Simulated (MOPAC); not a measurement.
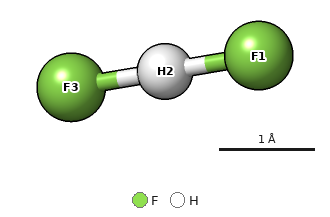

Fig. 1: The structure (ball-and-stick view, seen at a tilt; atoms are numbered from 1 in the order of the input).

Frequency calculation of HF₂ (charge −1)

System: HF₂, charge −1, SMILES F[H-]F.
Method: PM6-DH+, closed shell, dispersion DH+ (MOPAC 23.2.5).

The geometry was optimised with PM6-DH+.

**Input (calc.mop)**
```
CHARGE=-1 THERMO(298,398,100) FORCE PM6-DH+ AUX(PRECISION=6) T=10M THREADS=1
F2H

F     -0.955353 1     0.350850 1    -0.477442 1
H      0.001570 1     0.010403 1    -0.003535 1
F      0.958574 1    -0.329899 1     0.470341 1
```

Hardware: 1 thread of Arm Neoverse N1, 98 GiB of memory available, shared host.

Launch command:
```bash
mopac calc.mop
```

**Output**
```
MOPAC v23.2.5
PM6-DH+ CALCULATION RESULTS

 *  PM6-DH+    - CORRECT DISPERSION AND HYDROGEN BOND TERMS USING PM6-DH+
 *
 *
 *
 *                 CHARGE ON SYSTEM = -1
 *
 *
 *
 *  FORCE      - FORCE CALCULATION SPECIFIED
 *  THREADS=1  - MULTI-THREADING NOT USED
 *  AUX        - OUTPUT AUXILIARY INFORMATION
 *  THERMO     - THERMODYNAMIC QUANTITIES TO BE CALCULATED
CHARGE=-1 THERMO(298,398,100) FORCE PM6-DH+ AUX(PRECISION=6) T=10M THREADS=1
 F2H

   ATOM   CHEMICAL          X               Y               Z
  NUMBER   SYMBOL      (ANGSTROMS)     (ANGSTROMS)     (ANGSTROMS)

     1       F         -0.95535300  *   0.35085000  *  -0.47744200  *
     2       H          0.00157000  *   0.01040300  *  -0.00353500  *
     3       F          0.95857400  *  -0.32989900  *   0.47034100  *

          CARTESIAN COORDINATES

    NO.       ATOM           X           Y           Z

     1         F         -0.9554      0.3509     -0.4774
     2         H          0.0016      0.0104     -0.0035
     3         F          0.9586     -0.3299      0.4703

 "Third-Generation Hydrogen-Bonding Corrections for Semiempirical QM Methods and Force Fields"

           Empirical Formula: H F2  =     3 atoms

      MOLECULAR POINT GROUP   :   D*h

      RHF CALCULATION, NO. OF DOUBLY OCCUPIED LEVELS = 8

          HEAT OF FORMATION =    -156.222432 KCALS/MOLE

          CARTESIAN COORDINATE DERIVATIVES

   NUMBER  ATOM         X            Y            Z

     1       F      0.000301     0.002199    -0.000000
     2       H     -0.002634    -0.004398    -0.000000
     3       F      0.002332     0.002199    -0.000000

 DIPOLE           X         Y         Z       TOTAL
 POINT-CHG.    -5.384    -0.001     0.000     5.384
 HYBRID         0.000    -0.000    -0.000     0.000
 SUM           -5.384    -0.001    -0.000     5.384

          GRADIENT NORM =   0.00644

          MOLECULAR WEIGHT =   39.00

          ROTATIONAL CONSTANTS IN CM(-1)

          A =    0.00000000   B =    0.35317360   C =    0.35317360

           PRINCIPAL MOMENTS OF INERTIA IN UNITS OF 10**(-40)*GRAM-CM**2

          A =        0.0000   B =       79.2606   C =       79.2606

          ORIENTATION OF MOLECULE IN FORCE CALCULATION

    NO.       ATOM         X         Y         Z

     1          F      -1.1208   -0.0001    0.0000
     2          H      -0.0000   -0.0001    0.0000
     3          F       1.1208    0.0001    0.0000

    FIRST DERIVATIVES WILL BE USED IN THE CALCULATION OF SECOND DERIVATIVES

          ESTIMATED TIME TO COMPLETE CALCULATION =        0.14 SECONDS

    FOR POINT-GROUP D*h  THERE ARE 120 UNIQUE SYMMETRY FUNCTIONS.

 STEP:   1 TIME =     0.00 SECS, INTEGRAL =      0.00 TIME LEFT:    599.99
 STEP:   2 TIME =     0.00 SECS, INTEGRAL =      0.00 TIME LEFT:    599.99
 STEP:   3 TIME =     0.01 SECS, INTEGRAL =      0.01 TIME LEFT:    599.98
 STEP:   4 TIME =     0.00 SECS, INTEGRAL =      0.01 TIME LEFT:    599.98
 STEP:   5 TIME =     0.00 SECS, INTEGRAL =      0.01 TIME LEFT:    599.98
 STEP:   6 TIME =     0.01 SECS, INTEGRAL =      0.02 TIME LEFT:    599.98
 STEP:   7                       INTEGRAL =      0.02 TIME LEFT:    599.98
 STEP:   8                       INTEGRAL =      0.02 TIME LEFT:    599.98
 STEP:   9                       INTEGRAL =      0.02 TIME LEFT:    599.98

(To convert to Hartree/Bohr^2, multiply by (10^(-21) x N x a0^2)/(4.184 x 627.51) =  0.0642)

           FORCE MATRIX IN MILLIDYNES/ANGSTROM

                  F  1       H  2       F  3
 ------------------------------------------
     F    1   3.258550
     H    2   1.555960   3.106431
     F    3   1.724557   1.553099   3.258550

          HEAT OF FORMATION =    -156.222432 KCALS/MOLE

          ZERO POINT ENERGY       6.536 KCAL/MOL

           NORMAL COORDINATE ANALYSIS (Total motion = 1 Angstrom)

   Root No.       1         2         3         4

                 1 Sig     1 Piu     1 Piu     1 Siu

                 666.4     802.2     802.2    2301.5

   x  F    1    0.5000    0.0000    0.0000   -0.0252
   y  F    1    0.0000   -0.0252   -0.0003    0.0000
   z  F    1    0.0000    0.0003   -0.0252   -0.0000
   x  H    2   -0.0000   -0.0001   -0.0000    0.9496
   y  H    2    0.0000    0.9495    0.0123    0.0001
   z  H    2   -0.0000   -0.0123    0.9495    0.0000
   x  F    3   -0.5000    0.0000    0.0000   -0.0252
   y  F    3   -0.0000   -0.0252   -0.0003   -0.0000
   z  F    3    0.0000    0.0003   -0.0252   -0.0000

           MASS-WEIGHTED COORDINATE ANALYSIS (NORMAL COORDINATES)

   Root No.       1         2         3         4

                 1 Sig     1 Piu     1 Piu     1 Siu

                 666.4     802.2     802.2    2301.5

   x  F    1    0.7071    0.0000    0.0000   -0.1137
   y  F    1    0.0001   -0.1137   -0.0013    0.0000
   z  F    1    0.0000    0.0013   -0.1137   -0.0000
   x  H    2   -0.0000   -0.0001   -0.0000    0.9870
   y  H    2   -0.0000    0.9869    0.0113    0.0001
   z  H    2   -0.0000   -0.0113    0.9869    0.0000
   x  F    3   -0.7071    0.0000    0.0000   -0.1137
   y  F    3   -0.0001   -0.1137   -0.0013   -0.0000
   z  F    3    0.0000    0.0013   -0.1137   -0.0000

          DESCRIPTION OF VIBRATIONS

 VIBRATION          1    1Sig        ATOM PAIR     ENERGY CONTRIBUTION    RADIAL
 FREQUENCY           666.45         F 1 -- H 2         +50.0% ( 57.2%)    100.0%
 TRANSITION DIPOLE   0.0000         H 2 -- F 3         +50.0% ( 57.2%)    100.0%
 TRAVEL (Ang.)       0.1032
 REDUCED MASS        9.4992
 EFFECTIVE MASS     18.9984
 FORCE CONSTANT      2.4858

 VIBRATION          3    1Piu        ATOM PAIR     ENERGY CONTRIBUTION    RADIAL
 FREQUENCY           802.16         F 1 -- H 2         +50.0% ( 98.7%)      0.0%
 TRANSITION DIPOLE   1.1467         H 2 -- F 3         +50.0% ( 98.7%)      0.0%
 TRAVEL (Ang.)       0.2955
 REDUCED MASS        0.9628
 EFFECTIVE MASS      1.1895
 FORCE CONSTANT      0.3650

 VIBRATION          4    1Siu        ATOM PAIR     ENERGY CONTRIBUTION    RADIAL
 FREQUENCY          2301.48         H 2 -- F 3         +50.0% ( 98.7%)    100.0%
 TRANSITION DIPOLE   6.0394         F 1 -- H 2         +50.0% ( 98.7%)    100.0%
 TRAVEL (Ang.)       0.1744
 REDUCED MASS        0.9628
 EFFECTIVE MASS      1.1895
 FORCE CONSTANT      3.0048

      SYMMETRY NUMBER FOR POINT-GROUP D*h =  2

          SYSTEM IS A GROUND STATE

 F2H

          MOLECULE IS LINEAR

          THERE ARE  4 GENUINE VIBRATIONS IN THIS SYSTEM
          THIS THERMODYNAMICS CALCULATION IS LIMITED TO
          MOLECULES WHICH HAVE NO INTERNAL ROTATIONS

                    CALCULATED THERMODYNAMIC PROPERTIES
                                          *
   TEMP. (K)   PARTITION FUNCTION   H.O.F.    ENTHALPY  HEAT CAPACITY ENTROPY
                                   KCAL/MOL   CAL/MOLE    CAL/K/MOL  CAL/K/MOL

 298.00  VIB.     0.1086D+01                   177.0171     2.1909     0.7588
         ROT.     0.2932D+03                   592.1869     1.9872    13.2764
         INT.     0.3186D+03                   769.2040     4.1781    14.0352
         TRA.     0.2355D+27                  1480.4672     4.9680    36.9094
         TOT.                     -156.222    2249.6712     9.1461    50.9446

 298.00  VIB.     0.1086D+01                   177.0171     2.1909     0.7588
         ROT.     0.2932D+03                   592.1869     1.9872    13.2764
         INT.     0.3186D+03                   769.2040     4.1781    14.0352
         TRA.     0.2355D+27                  1480.4672     4.9680    36.9094
         TOT.                     -156.222    2249.6712     9.1461    50.9446

 398.00  VIB.     0.1231D+01                   456.9318     3.3449     1.5607
         ROT.     0.3916D+03                   790.9073     1.9872    13.8514
         INT.     0.4820D+03                  1247.8391     5.3321    15.4121
         TRA.     0.3635D+27                  1977.2682     4.9680    38.3469
         TOT.                     -155.247    3225.1073    10.3001    53.7590

   *: NOTE: HEATS OF FORMATION ARE RELATIVE TO THE
            ELEMENTS IN THEIR STANDARD STATE AT 298K
              (=  Standard Enthalpy of Formation).

            Hvib:  Zero-point energy is not included.
                   frequencies of less than zero cm-1 are not included.
            Hrot = (3/2)RT
            Htra = (3/2)RT + pV = (5/2)RT

            Heat capacity is Cp, not Cv

           FORCE CONSTANT IN CARTESIAN COORDINATES (Millidynes/A)

    ATOM   CHEMICAL       X               Y               Z
   NUMBER   SYMBOL  FORCE CONSTANT  FORCE CONSTANT  FORCE CONSTANT

      1       F        3.251869        0.095517        0.095517
      2       H        3.064161        0.372233        0.372233
      3       F        3.251869        0.095517        0.095517

 *                    *
 * JOB ENDED NORMALLY *
 *                    *

 TOTAL JOB TIME:             0.02 SECONDS

 == MOPAC DONE ==
```

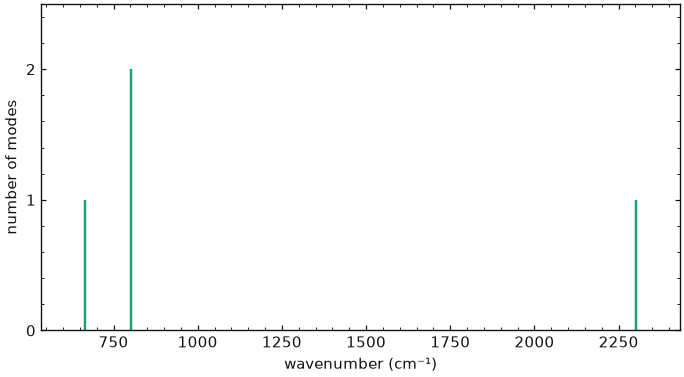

Fig. 2: Harmonic vibrational wavenumbers from the force constants; neighbouring modes closer than 7 cm⁻¹ are counted in one stick. 4 modes from 666 to 2301 cm⁻¹, none imaginary.

**Results in brief**

```json
{"quantity": "outcome", "value": "converged"}
{"quantity": "heat of formation", "value": "−156.22 kcal/mol"}
{"quantity": "basis functions", "value": "9"}
{"quantity": "zero-point energy", "value": "0.010416 hartree"}
{"quantity": "wavenumbers, lowest and highest", "value": "666 and 2301 cm⁻¹"}
{"quantity": "peak memory", "value": "0.077 GiB"}
```

MOPAC's energies along a path are heats of formation.
